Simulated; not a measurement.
# Where O sits on Al(100)

O atoms on one face of an Al(100) slab of four planes, one for every four atoms of the outermost plane. The atoms were relaxed with PBE. Deeper planes are drawn paler.

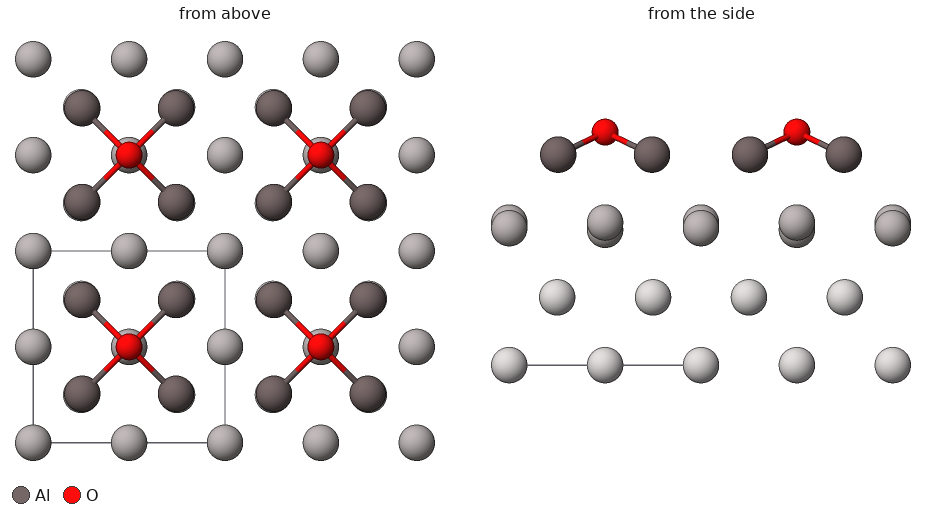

Each O sits in a hollow between four atoms, 0.67 Å above the outermost plane of Al, with O–Al distances of 2.09 Å. Whether another site would be lower in energy isn't told by this run.

Run time: 70 s on 4 threads of Arm Neoverse V1, shared host (relaxation of atoms and DOS, PBE, Al16O, 17 atoms, k-mesh 5×5×1, cutoff 420 eV).
